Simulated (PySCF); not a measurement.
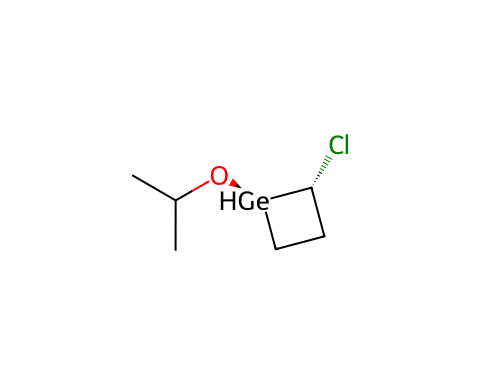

Give its SMILES.

Answer. CC(C)[O][Ge@@H]1[CH2]C[C@H]1Cl

Give the formula, hydrogens included.

Answer. C6H13ClGeO.

An optimisation with GFN2-xTB gave a structure of which point group?

Answer. C1.

More results for the same structure follow; atom numbers are the same in all pictures, views and colours differ. The computed structure is the end point of a GFN2-xTB optimisation. No frequency run is at hand to confirm it as a minimum.

### Shape

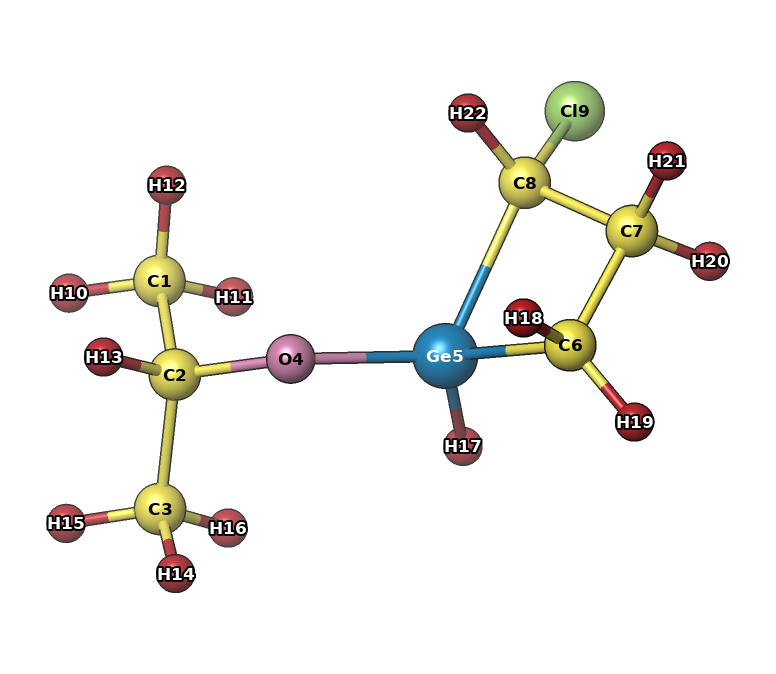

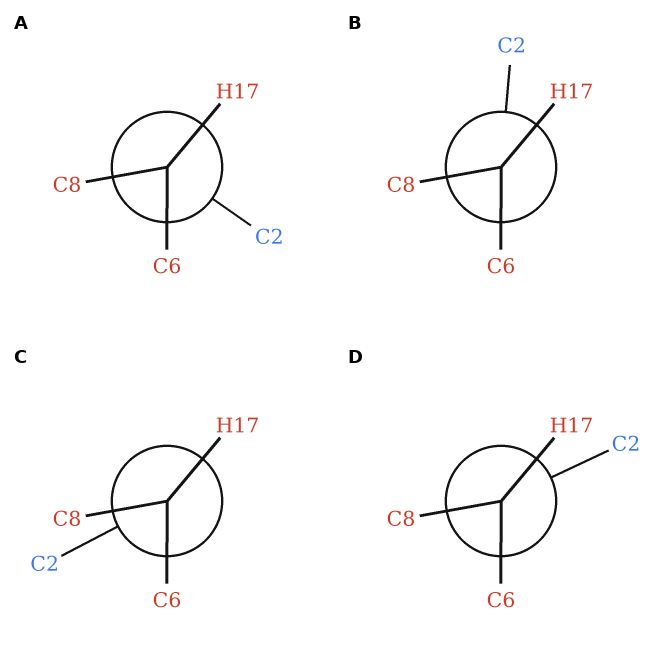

Depth is shown by fading: the farther an atom, the more it takes the colour of the background. Bonds that would overlap in a projection are set slightly apart. No frequency run is at hand to confirm it as a minimum.

Which Newman projection shows the view along Ge5–O4, with Ge5 in front?

Answer. B. The torsion angle C6–Ge5–O4–C2 is −175°, antiperiplanar (anti).

### NMR shielding

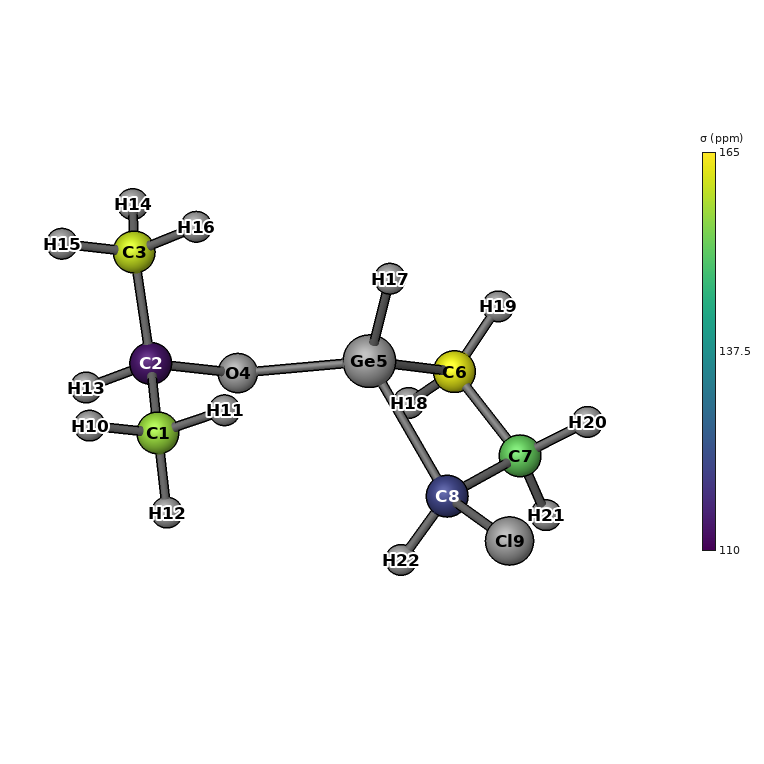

Atoms are coloured by their isotropic NMR shieldings (C only, the others grey). No frequency run is at hand to confirm it as a minimum. Properties computed with GIAO PBE0/pcSseg-1 NMR shielding, non-relativistic, gas phase (PySCF 2.14.0).

List the isotropic NMR shieldings of the C atoms.

| atom | σ (ppm) |
| --- | --- |
| C1 | 156.6 |
| C2 | 113.4 |
| C3 | 160.2 |
| C6 | 162.6 |
| C7 | 152.1 |
| C8 | 121.6 |

### Bond orders

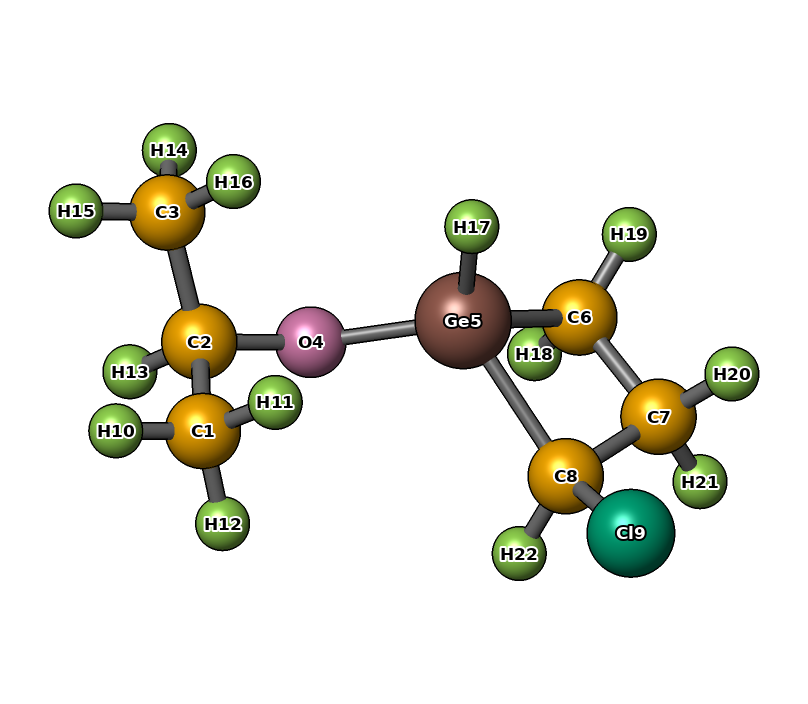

The thickness of each stick grows with its Mayer bond order. No frequency run is at hand to confirm it as a minimum. Computed with PBE0/pcSseg-1 (PySCF 2.14.0).

List the Mayer bond orders of C1–C2, C2–C3, C2–O4, O4–Ge5, Ge5–C6, Ge5–C8, C6–C7, C7–C8, C8–Cl9 (bonds between heavy atoms, one of each equivalent set).

| bond | Mayer order | length (Å) |
| --- | --- | --- |
| C1–C2 | 1.03 | 1.524 |
| C2–C3 | 1.03 | 1.525 |
| C2–O4 | 0.87 | 1.417 |
| O4–Ge5 | 0.82 | 1.762 |
| Ge5–C6 | 0.98 | 2.000 |
| Ge5–C8 | 0.83 | 2.032 |
| C6–C7 | 0.98 | 1.539 |
| C7–C8 | 0.93 | 1.534 |
| C8–Cl9 | 0.96 | 1.771 |

### Ring current

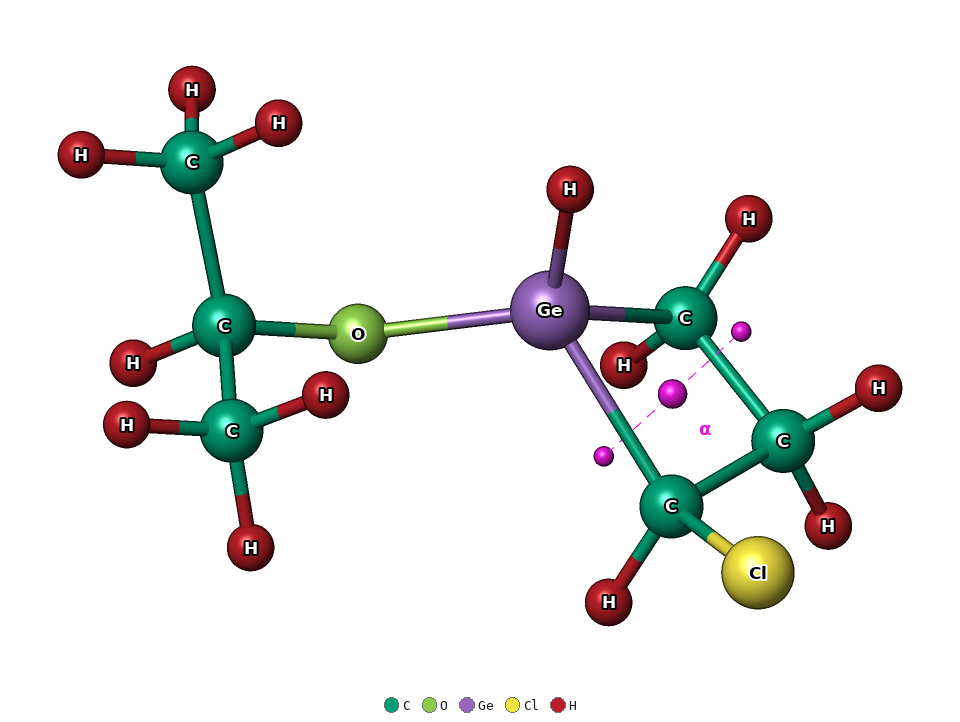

The small points mark where nucleus-independent chemical shifts (NICS) were computed: at the centre of each lettered ring and 1 Å above and below it. No frequency run is at hand to confirm it as a minimum. Level of theory: GIAO PBE0/pcSseg-1 NMR shielding, non-relativistic, gas phase (PySCF 2.14.0).

Give NICS(0), NICS(1) and the out-of-plane component NICS(1)zz for each ring (means of the two sides).

| ring | members | NICS(0) | NICS(1) | NICS(1)zz |
| --- | --- | --- | --- | --- |
| α | C3Ge | −3.6 | −2.3 | 2.4 |

Values in ppm.

### Quadrupole coupling

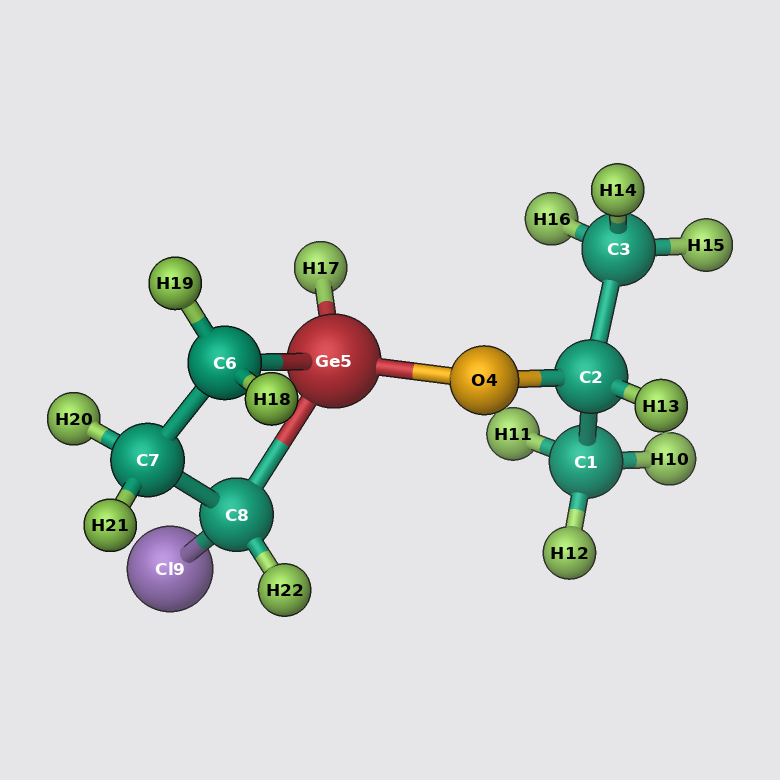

No frequency run is at hand to confirm it as a minimum. Electric field gradients from the ground-state density, PBE0/pcSseg-1 (PySCF 2.14.0), non-relativistic apart from any core potentials.

Give the largest field-gradient component, the quadrupole coupling constant and the asymmetry for 17O at O4 (Q = −25.6 mb), 73Ge at Ge5 (Q = −196 mb), 35Cl at Cl9 (Q = −81.7 mb), 2H at H10 (Q = 2.86 mb), 2H at H11 (Q = 2.86 mb).

```tsv
atom	V_zz (a.u.)	e²qQ/h (MHz)	η
O4	1.795	−10.80	0.49
Ge5	−1.109	51.0	0.58
Cl9	3.823	−73.4	0.03
H10	0.315	0.212	0.02
H11	0.309	0.207	0.03
```

The geometry is semi-empirical. Around Ge such bond lengths and angles can be off by a tenth of an ångström or more and by several degrees, and values that hang on the shape move with them.

The PBE0/pcSseg-1 NMR shielding run behind this (22 atoms in its input) took 76 s on one thread of Arm Neoverse V1, with a peak memory of 1.2 GiB. The host was shared with other jobs.
